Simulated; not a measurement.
System: Es⁴⁺ (Z = 99, 95 electrons), configuration [Rn] 5f9 (5f5/2: 6, 5f7/2: 3). The calculation used the in-house radial solver at this level: Dirac Kohn-Sham, PBE, spin-unpolarised, spherical densities, point nucleus.

```
Z 99
configuration [Rn] 5f9 7s0 6d0 7p0 6f0
relativity Dirac
functional pbe,pbe
spin unpolarised
j_filling energy
nucleus point
c 137.035999084
```

Wanted: the large and small radial components of the 6p1/2 spinor.

The spinor has κ = 1: the large component has l = 1 and 4 radial nodes (r = 0.0459, 0.137, 0.316 and 0.701 bohr), the small one has l = 0. The small component carries 0.034 % of the norm; ⟨r⟩ = 1.37 bohr and the eigenvalue is −78.4 eV.

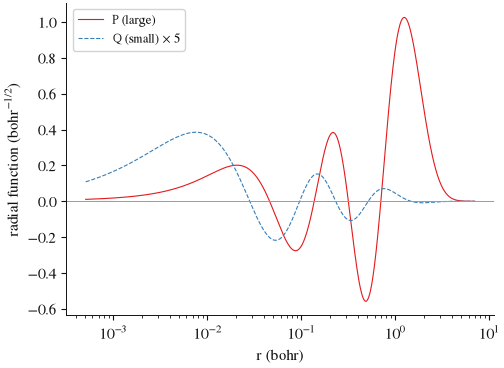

Run time: the run behind this took 0.24 s of wall time on one thread (processor not recorded).
